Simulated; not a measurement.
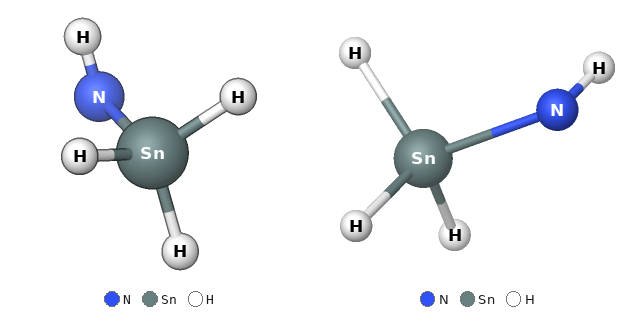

Both panels show the same species.

Charge 0, doublet. The geometry was computed by an optimisation with PBE0-D4/def2-TZVP. No frequency run is at hand to confirm it as a minimum.

> Which formula does it have?

H₄NSn, 6 atoms: 4 hydrogen, 1 nitrogen and 1 tin.

> How many sets of symmetry-equivalent atoms are there?

5: 1 N, 1 Sn, 1 H, 1 H, 2 H.

> Give a SMILES string for it.

[NH][SnH3]

> How many bonds of each kind are drawn?

3 Sn–H, 1 N–Sn, 1 N–H.

Timing: the PBE0-D4/def2-TZVP relaxation behind this (6 atoms in its input) took 17 s of wall time on 2 threads of Arm Neoverse V2. The host was shared, so the time is rough. The program was a development build.
